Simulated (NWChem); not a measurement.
Single-point calculation, with input and output: CH5F2GeNO

The run: single-point calculation of CH5F2GeNO. Method and program: PBE/STO-3G, RKS, dispersion D3(0) (NWChem 7.3.0).

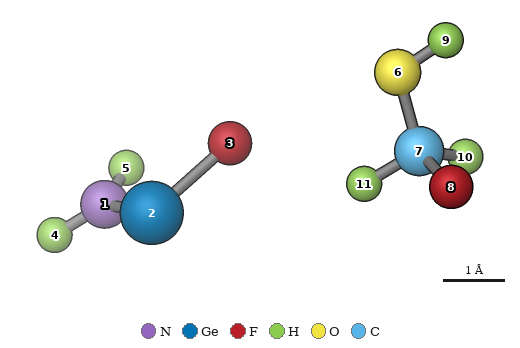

Fig. 1: The structure as given in the input (ball-and-stick view, seen at a tilt; atoms are numbered from 1 in the order of the input). Sticks mark near contacts. Bond lengths as drawn: C–F 1.38 Å, C–H 1.09 to 1.10 Å, C–O 1.37 Å, F–Ge 1.77 Å, Ge–N 1.81 Å, H–N 1.01 Å and H–O 0.96 Å.

The input
```
START ch5f2geno
TITLE "CH5F2GeNO"
memory stack 880 mb heap 220 mb global 1100 mb

GEOMETRY units angstrom noautosym nocenter noautoz
  N     -0.487720     0.362320    -0.196440
  Ge     0.424080    -0.290480     1.225460
  F      1.588280    -1.189180     0.243760
  H     -1.290120     0.967320    -0.122340
  H     -0.234520     0.150020    -1.150440
  O      4.007990    -3.353740     0.541430
  C      2.933800    -4.111570     0.925680
  F      3.158520    -4.706540     2.151560
  H      4.740290    -3.933810     0.312850
  H      2.712690    -4.925520     0.225360
  H      2.082050    -3.438320     1.033200
END

BASIS spherical bse
  * library STO-3G
END

DFT
  xc xpbe96 cpbe96
  disp vdw 3
  grid fine
  convergence energy 1e-08
  iterations 100
  mulliken
  noprint "final vectors analysis"
END

TASK dft energy
```

Launch command:
```bash
nwchem ch5f2geno.nw > ch5f2geno.out
```

Log
```
Northwest Computational Chemistry Package (NWChem) 7.3.0
             --------------------------------------------------------

           Job information
           ---------------

    nwchem branch   = 7.3.0
    use scalapack   = T
    input           = ch5f2geno.nw
    prefix          = ch5f2geno.
    data base       = ./ch5f2geno.db
    status          = startup
    nproc           =        1

           Memory information
           ------------------

    heap     =     28835838 doubles =      220.0 Mbytes
    stack    =    115343355 doubles =      880.0 Mbytes
    global   =    144179200 doubles =     1100.0 Mbytes (distinct from heap & stack)
    total    =    288358393 doubles =     2200.0 Mbytes
    verify   = yes
    hardfail = no

           Directory information
           ---------------------

  0 permanent = .
  0 scratch   = .

                                NWChem Input Module
                                -------------------

                                     CH5F2GeNO
                                     ---------

 Scaling coordinates for geometry "geometry" by  1.889725989
 (inverse scale =  0.529177249)

                             Geometry "geometry" -> ""
                             -------------------------

 Output coordinates in angstroms (scale by  1.889725989 to convert to a.u.)

  No.       Tag          Charge          X              Y              Z
 ---- ---------------- ---------- -------------- -------------- --------------
    1 N                    7.0000    -0.48772000     0.36232000    -0.19644000
    2 Ge                  32.0000     0.42408000    -0.29048000     1.22546000
    3 F                    9.0000     1.58828000    -1.18918000     0.24376000
    4 H                    1.0000    -1.29012000     0.96732000    -0.12234000
    5 H                    1.0000    -0.23452000     0.15002000    -1.15044000
    6 O                    8.0000     4.00799000    -3.35374000     0.54143000
    7 C                    6.0000     2.93380000    -4.11157000     0.92568000
    8 F                    9.0000     3.15852000    -4.70654000     2.15156000
    9 H                    1.0000     4.74029000    -3.93381000     0.31285000
   10 H                    1.0000     2.71269000    -4.92552000     0.22536000
   11 H                    1.0000     2.08205000    -3.43832000     1.03320000

      Atomic Mass
      -----------

      N                 14.003070
      Ge                73.921900
      F                 18.998400
      H                  1.007825
      O                 15.994910
      C                 12.000000

 Effective nuclear repulsion energy (a.u.)     413.1763059775

            Nuclear Dipole moment (a.u.)
            ----------------------------
        X                 Y               Z
 ---------------- ---------------- ----------------
   208.9183354140  -231.4919060325   131.4902901278

            XYZ format geometry
            -------------------
    11
 geometry
 N                    -0.48772000     0.36232000    -0.19644000
 Ge                    0.42408000    -0.29048000     1.22546000
 F                     1.58828000    -1.18918000     0.24376000
 H                    -1.29012000     0.96732000    -0.12234000
 H                    -0.23452000     0.15002000    -1.15044000
 O                     4.00799000    -3.35374000     0.54143000
 C                     2.93380000    -4.11157000     0.92568000
 F                     3.15852000    -4.70654000     2.15156000
 H                     4.74029000    -3.93381000     0.31285000
 H                     2.71269000    -4.92552000     0.22536000
 H                     2.08205000    -3.43832000     1.03320000

 ==============================================================================
                                internuclear distances
 ------------------------------------------------------------------------------
       center one      |      center two      | atomic units |  angstroms
 ------------------------------------------------------------------------------
    2 Ge               |   1 N                |     3.42209  |     1.81089
    3 F                |   2 Ge               |     3.34153  |     1.76826
    4 H                |   1 N                |     1.90419  |     1.00765
    5 H                |   1 N                |     1.90787  |     1.00960
    7 C                |   6 O                |     2.58819  |     1.36961
    8 F                |   7 C                |     2.60979  |     1.38104
    9 H                |   6 O                |     1.81747  |     0.96177
   10 H                |   7 C                |     2.07169  |     1.09629
   11 H                |   7 C                |     2.06171  |     1.09101
 ------------------------------------------------------------------------------
                         number of included internuclear distances:          9
 ==============================================================================

 ==============================================================================
                                 internuclear angles
 ------------------------------------------------------------------------------
        center 1       |       center 2       |       center 3       |  degrees
 ------------------------------------------------------------------------------
    2 Ge               |   1 N                |   4 H                |   124.03
    2 Ge               |   1 N                |   5 H                |   122.67
    4 H                |   1 N                |   5 H                |   113.29
    1 N                |   2 Ge               |   3 F                |    94.52
    7 C                |   6 O                |   9 H                |   109.28
    6 O                |   7 C                |   8 F                |   111.09
    6 O                |   7 C                |  10 H                |   112.94
    6 O                |   7 C                |  11 H                |   107.37
    8 F                |   7 C                |  10 H                |   106.26
    8 F                |   7 C                |  11 H                |   107.78
   10 H                |   7 C                |  11 H                |   111.33
 ------------------------------------------------------------------------------
                            number of included internuclear angles:         11
 ==============================================================================

 Summary of "ao basis" -> "" (spherical)
 ------------------------------------------------------------------------------
       Tag                 Description            Shells   Functions and Types
 ---------------- ------------------------------  ------  ---------------------
 *                           STO-3G                   on all atoms

  pbe96 is a nonlocal functional; adding pw91lda local functional.

                                 NWChem DFT Module
                                 -----------------

                                     CH5F2GeNO

                      Basis "ao basis" -> "ao basis" (spherical)
                      -----
  [basis functions not shown]

 Summary of "ao basis" -> "ao basis" (spherical)
 ------------------------------------------------------------------------------
       Tag                 Description            Shells   Functions and Types
 ---------------- ------------------------------  ------  ---------------------
 N                           STO-3G                  3        5   2s1p
 Ge                          STO-3G                  8       18   4s3p1d
 F                           STO-3G                  3        5   2s1p
 H                           STO-3G                  1        1   1s
 O                           STO-3G                  3        5   2s1p
 C                           STO-3G                  3        5   2s1p

 Summary of "ao basis" -> "ao basis" (spherical)
 ------------------------------------------------------------------------------
       Tag                 Description            Shells   Functions and Types
 ---------------- ------------------------------  ------  ---------------------
 N                           STO-3G                  3        5   2s1p
 Ge                          STO-3G                  8       18   4s3p1d
 F                           STO-3G                  3        5   2s1p
 H                           STO-3G                  1        1   1s
 O                           STO-3G                  3        5   2s1p
 C                           STO-3G                  3        5   2s1p

  Caching 1-el integrals
  itol2e modified to match energy
  convergence criterion.
  tol_rho modified to match energy
  convergence criterion.

            General Information
            -------------------
          SCF calculation type: DFT
          Wavefunction type:  closed shell.
          No. of atoms     :    11
          No. of electrons :    76
           Alpha electrons :    38
            Beta electrons :    38
          Charge           :     0
          Spin multiplicity:     1
          Use of symmetry is: off; symmetry adaption is: off
          Maximum number of iterations: 100
          AO basis - number of functions:    48
                     number of shells:    28
          Convergence on energy requested:  1.00D-08
          Convergence on density requested:  1.00D-05
          Convergence on gradient requested:  5.00D-04

              XC Information
              --------------
          PerdewBurkeErnzerhof Exchange Functional  1.000
            Perdew 1991 LDA Correlation Functional  1.000 local
           PerdewBurkeErnz. Correlation Functional  1.000 non-local

             Grid Information
             ----------------
          Grid used for XC integration:  fine
          Radial quadrature: Mura-Knowles
          Angular quadrature: Lebedev.
          Tag              B.-S. Rad. Rad. Pts. Rad. Cut. Ang. Pts.
          ---              ---------- --------- --------- ---------
          N                   0.65       70          12.0       590
          Ge                  1.25      140          13.0       974
          F                   0.50       70          12.0       590
          H                   0.35       60          13.0       590
          O                   0.60       70          12.0       590
          C                   0.70       70          11.0       590
          Grid pruning is: on
          Number of quadrature shells:   790
          Spatial weights used:  Erf1

          Convergence Information
          -----------------------
          Convergence aids based upon iterative change in
          total energy or number of iterations.
          Levelshifting, if invoked, occurs when the
          HOMO/LUMO gap drops below (HL_TOL):  1.00D-02
          DIIS, if invoked, will attempt to extrapolate
          using up to (NFOCK): 10 stored Fock matrices.

                    Damping( 0%)  Levelshifting(0.5)       DIIS
                  --------------- ------------------- ---------------
          dE  on:    start            ASAP                start
          dE off:    2 iters        100 iters           100 iters

      Screening Tolerance Information
      -------------------------------
          Density screening/tol_rho:  1.00D-11
          AO Gaussian exp screening on grid/accAOfunc:  18
          CD Gaussian exp screening on grid/accCDfunc:  20
          XC Gaussian exp screening on grid/accXCfunc:  20
          Schwarz screening/accCoul:  1.00D-09

      Dispersion Parameters
      ---------------------

             DFT-D3 Model
          s6 scale factor  :        1.000000000000
          s8 scale factor  :        0.722000000000
          sr6 scale factor :        1.217000000000
          sr8 scale factor :        1.000000000000
              vdW contrib  :       -0.002506170385

      Superposition of Atomic Density Guess
      -------------------------------------

 Sum of atomic energies:       -2414.52953765

      Non-variational initial energy
      ------------------------------

 Total energy =   -2414.726859
 1-e energy   =   -4218.491026
 2-e energy   =    1390.587861
 HOMO         =      -0.138422
 LUMO         =       0.175330

   Time after variat. SCF:      0.1

     ---------------------------------------------
      Total Density - Mulliken Population Analysis
     ---------------------------------------------

    Atom       Charge   Shell Charges
 -----------   ------   -------------------------------------------------------
    1 N    7     7.86   2.00  1.61  4.26
    2 Ge  32    31.02   2.00  2.00  6.00  2.00  5.93  1.80  1.32  9.98
    3 F    9     9.63   2.00  1.95  5.68
    4 H    1     0.74   0.74
    5 H    1     0.74   0.74
    6 O    8     8.62   2.00  1.80  4.82
    7 C    6     5.28   1.99  1.16  2.13
    8 F    9     9.45   2.00  1.93  5.52
    9 H    1     0.65   0.65
   10 H    1     1.01   1.01
   11 H    1     1.00   1.00
   Time prior to 1st pass:      0.1

 Grid_pts file          = ./ch5f2geno.gridpts.0
 Record size in doubles =  12289        No. of grid_pts per rec  =   3070
 Max. records in memory =    277        Max. recs in file   = *********

 Grid integrated density:      76.000023950597
 Requested integration accuracy:   0.10E-06

           Memory utilization after 1st SCF pass:
           Heap Space remaining (MW):        0.00                 718
          Stack Space remaining (MW):      115.34           115342812

   convergence    iter        energy       DeltaE   RMS-Dens  Diis-err    time
 ---------------- ----- ----------------- --------- --------- ---------  ------
 d= 0,ls=0.0,diis     1  -2417.5399440562 -2.83D+03  9.03D-02  1.43D+00     0.8
 Grid integrated density:      76.000046553764
 Requested integration accuracy:   0.10E-06
 d= 0,ls=0.0,diis     2  -2415.1670872425  2.37D+00  7.59D-02  1.71D+01     1.2
 Grid integrated density:      76.000040953734
 Requested integration accuracy:   0.10E-06
 d= 0,ls=0.0,diis     3  -2416.7816212462 -1.61D+00  5.58D-02  6.38D+00     1.5
 Grid integrated density:      76.000032964281
 Requested integration accuracy:   0.10E-06
 d= 0,ls=0.0,diis     4  -2417.7309862467 -9.49D-01  2.58D-02  6.96D-01     1.9
 Grid integrated density:      76.000030278675
 Requested integration accuracy:   0.10E-06
 d= 0,ls=0.0,diis     5  -2417.8097647933 -7.88D-02  1.19D-02  2.06D-01     2.3
 Grid integrated density:      76.000031133345
 Requested integration accuracy:   0.10E-06
  Resetting Diis
 d= 0,ls=0.0,diis     6  -2417.8463027821 -3.65D-02  3.88D-03  1.23D-02     2.7
 Grid integrated density:      76.000030360925
 Requested integration accuracy:   0.10E-06
 d= 0,ls=0.0,diis     7  -2417.8486572741 -2.35D-03  3.00D-03  1.06D-03     3.1
 Grid integrated density:      76.000030745582
 Requested integration accuracy:   0.10E-06
 d= 0,ls=0.0,diis     8  -2417.8471474271  1.51D-03  2.37D-03  8.82D-03     3.6
 Grid integrated density:      76.000030531193
 Requested integration accuracy:   0.10E-06
 d= 0,ls=0.0,diis     9  -2417.8488202760 -1.67D-03  5.59D-04  2.66D-04     4.0
 Grid integrated density:      76.000030480202
 Requested integration accuracy:   0.10E-06
 d= 0,ls=0.0,diis    10  -2417.8488762610 -5.60D-05  4.29D-05  1.32D-06     4.5
 Grid integrated density:      76.000030490573
 Requested integration accuracy:   0.10E-06
 d= 0,ls=0.0,diis    11  -2417.8488764341 -1.73D-07  1.68D-05  4.32D-07     4.9
 Grid integrated density:      76.000030487217
 Requested integration accuracy:   0.10E-06
 d= 0,ls=0.0,diis    12  -2417.8488765091 -7.50D-08  8.51D-06  4.64D-08     5.4
 Grid integrated density:      76.000030486844
 Requested integration accuracy:   0.10E-06
 d= 0,ls=0.0,diis    13  -2417.8488765193 -1.02D-08  1.77D-06  3.80D-09     5.9
 Grid integrated density:      76.000030486775
 Requested integration accuracy:   0.10E-06
 d= 0,ls=0.0,diis    14  -2417.8488765201 -8.37D-10  1.48D-07  4.25D-11     6.4

         Total DFT energy =    -2417.848876520142
      One electron energy =    -4212.414932159011
           Coulomb energy =     1504.430388817150
    Exchange-Corr. energy =     -123.038132985445
 Nuclear repulsion energy =      413.176305977549

    Dispersion correction =       -0.002506170385

 Numeric. integr. density =       76.000030486775

     Total iterative time =      6.3s

     ---------------------------------------------
      Total Density - Mulliken Population Analysis
     ---------------------------------------------

    Atom       Charge   Shell Charges
 -----------   ------   -------------------------------------------------------
    1 N    7     7.52   1.99  1.54  3.99
    2 Ge  32    31.68   2.00  2.00  6.00  2.00  5.92  1.82  2.12  9.83
    3 F    9     9.16   2.00  1.97  5.19
    4 H    1     0.81   0.81
    5 H    1     0.82   0.82
    6 O    8     8.27   2.00  1.83  4.44
    7 C    6     5.98   1.99  1.18  2.81
    8 F    9     9.11   2.00  1.95  5.15
    9 H    1     0.79   0.79
   10 H    1     0.94   0.94
   11 H    1     0.91   0.91

     -------------------------------------------
      Total Density - Lowdin Population Analysis
     -------------------------------------------

    Atom       Charge   Shell Charges
 -----------   ------   -------------------------------------------------------
    1 N    7     7.33   1.99  1.33  4.00
    2 Ge  32    31.80   2.00  2.00  5.99  2.00  5.88  1.80  2.29  9.83
    3 F    9     9.12   2.00  1.92  5.20
    4 H    1     0.87   0.87
    5 H    1     0.88   0.88
    6 O    8     8.18   2.00  1.69  4.49
    7 C    6     5.94   1.98  1.07  2.89
    8 F    9     9.08   2.00  1.90  5.18
    9 H    1     0.85   0.85
   10 H    1     0.99   0.99
   11 H    1     0.96   0.96

 center of mass
 --------------
 x =   2.64025248 y =  -2.88480768 z =   1.82384374

 moments of inertia (a.u.)
 ------------------
        2111.037695704631        1397.619548291495        -121.010073995033
        1397.619548291495        1465.189215465798         256.951048709258
        -121.010073995033         256.951048709258        3075.494081760668

     Multipole analysis of the density
     ---------------------------------

     L   x y z        total         alpha         beta         nuclear
     -   - - -        -----         -----         ----         -------
     0   0 0 0     -0.000000    -38.000000    -38.000000     76.000000

     1   1 0 0     -0.249411   -104.583873   -104.583873    208.918335
     1   0 1 0     -0.048522    115.721692    115.721692   -231.491906
     1   0 0 1     -0.949237    -66.219764    -66.219764    131.490290

     2   2 0 0    -27.071282   -613.382275   -613.382275   1199.693268
     2   1 1 0     -3.476596    670.209081    670.209081  -1343.894759
     2   1 0 1     -2.386859   -215.948382   -215.948382    429.509905
     2   0 2 0    -25.935056   -833.663363   -833.663363   1641.391670
     2   0 1 1      2.900823    267.820443    267.820443   -532.740064
     2   0 0 2    -33.523899   -196.323941   -196.323941    359.123982

 Task  times  cpu:        6.4s     wall:        6.4s
 Total times  cpu:        6.4s     wall:        6.4s
```

Summary

| quantity | value |
| --- | --- |
| outcome | converged |
| total energy | −2417.848877 hartree |
| dispersion energy | −0.002506 hartree |
| basis functions | 48 |
| dipole moment | 2.50 D |
| hardware | 1 thread of AMD EPYC (Zen 5), 16 GiB of memory available, shared host |
| wall time | 7.2 s |
| peak memory | 0.13 GiB |

Remarks

The record of the run, not the program, notes: grid integrates the density poorly.
